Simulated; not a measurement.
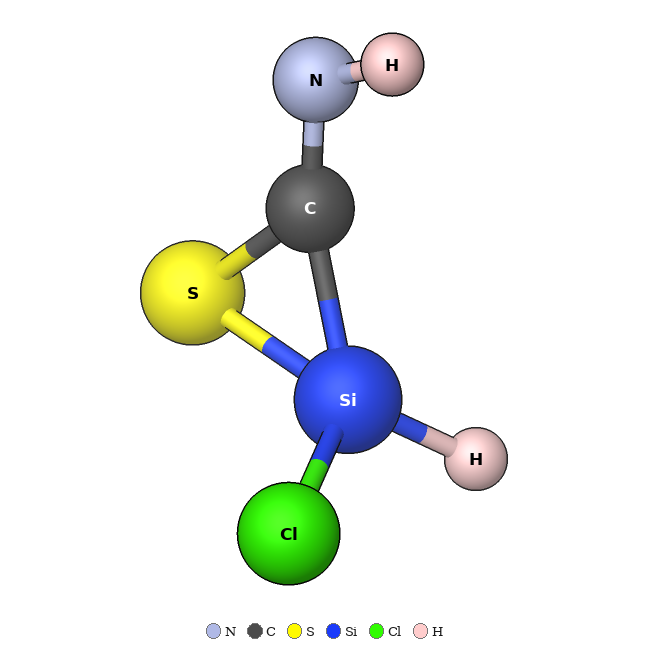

A ball-and-stick model of a molecule.

Question: Count the atoms of each element.

Answer: CH₂ClNSSi, 7 atoms: 1 carbon, 2 hydrogen, 1 chlorine, 1 nitrogen, 1 sulfur and 1 silicon.

Question: Give the symmetry (Schoenflies symbol).

Answer: C1.

Question: How many atoms are distinct by symmetry?

Answer: 7: 1 N, 1 C, 1 S, 1 Si, 1 Cl, 1 H, 1 H.

Question: Give a SMILES string for it.

Answer: [H]/N=C1/S[Si@@H]1Cl

More results for the same structure follow; atom numbers are the same in all pictures, views and colours differ. The computed structure is the end point of a PBE0-D4/def2-TZVP optimisation.

## Dipole moment

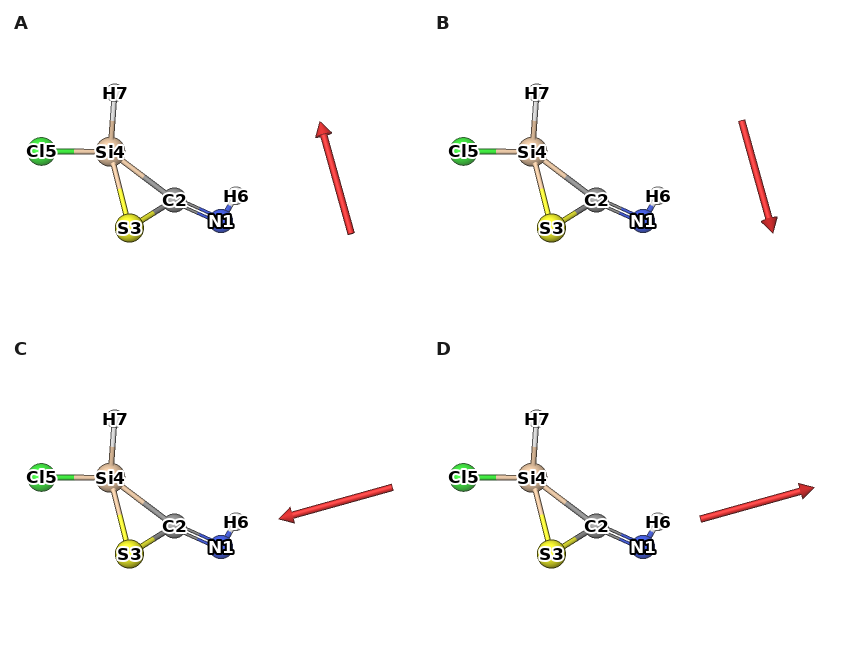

The same molecule four times, each with an arrow. Method: RKS B3LYP-D4/def2-TZVPP.

Question: Which arrow points along the dipole moment, from the negative to the positive end?

Answer: A. The dipole moment is 2.49 D; it points from the side of N1, S3 to the side of H7 (the outermost atoms at the two ends).

## Electronic properties

Level of theory: RKS BLYP-D4/def2-TZVPP.

Predict the main results.

- HOMO energy (Kohn–Sham orbital): −5.86 eV
- LUMO energy (Kohn–Sham orbital): −2.15 eV
- HOMO–LUMO gap: 3.71 eV
- dispersion correction: −48.6 kJ/mol

## Vibrations

Harmonic vibrations computed with RKS PBE0-D4/def2-TZVP at a stationary point of the same level.

Question: List the wavenumbers.

Answer: 15 modes: 121, 175, 341, 421, 443, 541, 585, 675, 713, 799, 828, 1167, 1749, 2273, 3482 cm⁻¹.

Wall-clock times with 7 atoms in the input: BLYP-D4/def2-TZVPP single point, 2.4 s; B3LYP-D4/def2-TZVPP single point, 6 s; PBE0-D4/def2-TZVP relaxation, 37 s; PBE0-D4/def2-TZVP vibrational analysis, 1.7 min. They ran on 2 threads of Intel Xeon 6975P-C. Launch command: `dft run in.yaml --threads 2 --pin off --events-out ev --progress --plain --max-ram 4352MiB`. The times give a sense of scale, and aren't a controlled comparison. The hosts were shared with other jobs. The program was a development build.
